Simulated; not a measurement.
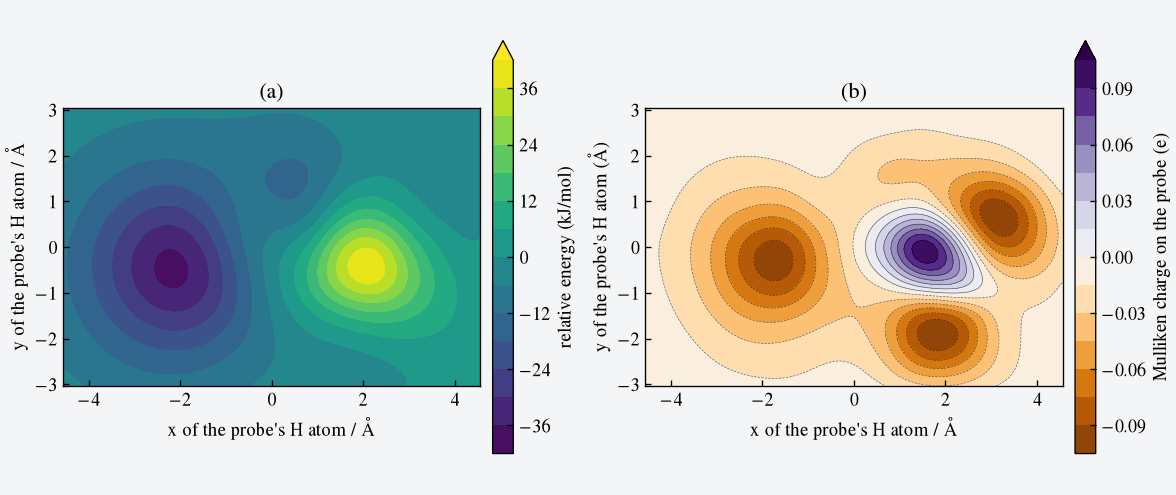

CH₂GaNO (SMILES N#C[O][GaH2]) with the probe HF. The probe is moved over a plane parallel to the molecule's main plane, 2.10 Å above it. The first coordinate is: x of the probe's H atom; the second: y of the probe's H atom. Nothing is relaxed (molecule and probe rigid, the probe upright with H nearest the plane). Grid: 13 × 9 points. All energies are given in kJ/mol relative to molecule and probe far apart, each relaxed in its own basis (no counterpoise correction). All numbers below come from RKS PBE-D4/def2-SVPD.

Panel (a) is the energy and panel (b) the computed Mulliken charge on the probe on the same grid.

In the figure: filled contours, one colour for all values above the top of the scale. Between grid points the surface is interpolated.

How does the Mulliken charge on the probe vary over the map, and what is it at the lowest grid point?

Answer. Leaving out the highest fifth of the energies, it runs from −0.09 e at x of the probe's H atom = −1.52 Å, y of the probe's H atom = 0.00 Å to 0.00 e at x of the probe's H atom = −4.56 Å, y of the probe's H atom = 3.04 Å. At the lowest grid point, x of the probe's H atom = −2.28 Å, y of the probe's H atom = −0.76 Å, it is −0.08 e.

| y of the probe's H atom ↓, x of the probe's H atom → | −4.56 | −3.80 | −3.04 | −2.28 | −1.52 | −0.76 | 0.00 | 0.76 | 1.52 | 2.28 | 3.04 | 3.80 | 4.56 |
| --- | --- | --- | --- | --- | --- | --- | --- | --- | --- | --- | --- | --- | --- |
| 3.04 | 0.00 | 0.00 | 0.00 | 0.00 | 0.00 | 0.00 | −0.01 | −0.01 | −0.01 | −0.01 | 0.00 | 0.00 | 0.00 |
| 2.28 | 0.00 | −0.01 | −0.01 | −0.01 | −0.01 | −0.01 | −0.01 | −0.02 | −0.02 | −0.02 | −0.01 | −0.01 | 0.00 |
| 1.52 | −0.01 | −0.01 | −0.02 | −0.02 | −0.02 | −0.01 | −0.02 | −0.03 | −0.03 | −0.04 | −0.05 | −0.03 | −0.01 |
| 0.76 | −0.01 | −0.02 | −0.04 | −0.05 | −0.05 | −0.03 | −0.02 | 0.00 | 0.01 | −0.05 | −0.10 | −0.07 | −0.02 |
| 0.00 | −0.01 | −0.02 | −0.05 | −0.08 | −0.09 | −0.05 | −0.01 | 0.04 | 0.10 | 0.03 | −0.06 | −0.06 | −0.03 |
| −0.76 | −0.01 | −0.02 | −0.04 | −0.08 | −0.09 | −0.05 | −0.03 | 0.00 | 0.04 | 0.03 | −0.01 | −0.03 | −0.01 |
| −1.52 | −0.01 | −0.02 | −0.03 | −0.05 | −0.05 | −0.04 | −0.03 | −0.04 | −0.08 | −0.07 | −0.03 | −0.01 | −0.01 |
| −2.28 | 0.00 | −0.01 | −0.02 | −0.03 | −0.03 | −0.02 | −0.02 | −0.04 | −0.08 | −0.08 | −0.04 | −0.01 | 0.00 |
| −3.04 | 0.00 | 0.00 | −0.01 | −0.01 | −0.01 | −0.01 | −0.01 | −0.02 | −0.03 | −0.03 | −0.02 | −0.01 | 0.00 |

Run time: the run behind this (8 atoms in its input) needed 11 min of wall time on one thread of Arm Neoverse V2. Launch command: `dft run input.yaml --threads 1 --pin off --max-ram 2560MiB --backend cpu --events-out ev --progress --plain --runs-dir out`. The host was shared, and the program was a development build.
